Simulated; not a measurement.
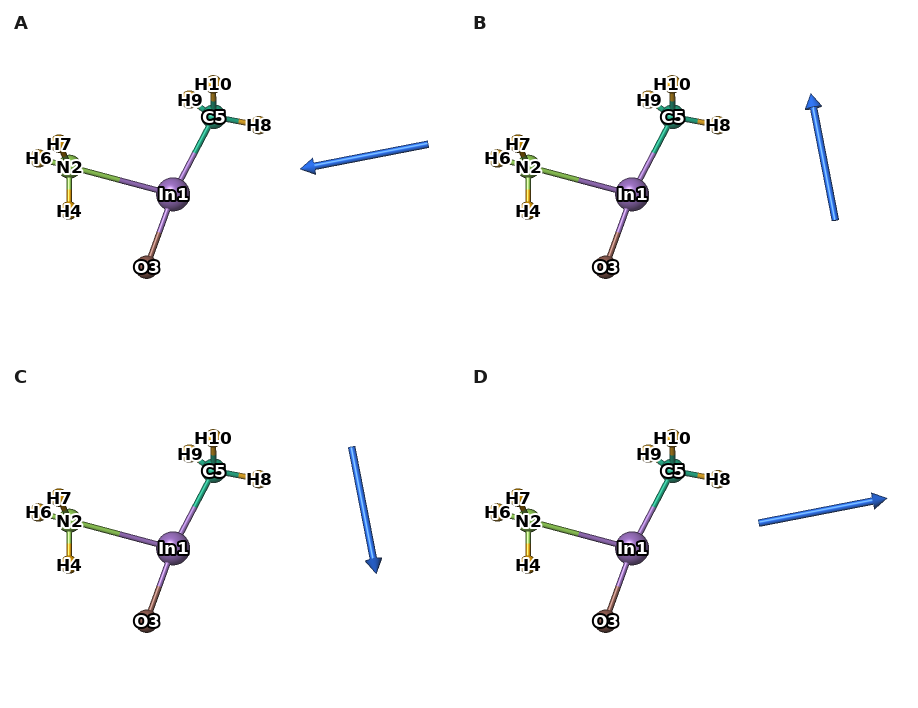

The same molecule four times, each with an arrow. The computed structure is the end point of a PBE0-D4/def2-TZVP optimisation. Properties computed with RKS PBE0-D4/def2-TZVP, core potentials on In.

> Which arrow points along the dipole moment, from the negative to the positive end?

B. The dipole moment is 5.75 D; it points from the side of O3 to the side of H9, H10 (the outermost atoms at the two ends).

Run time: a run of the PBE0-D4/def2-TZVP vibrational analysis behind this (10 atoms in its input) took 2 min (wall time) on 4 threads of Arm Neoverse V1. The host was shared, so the time is rough. The program was a development build.
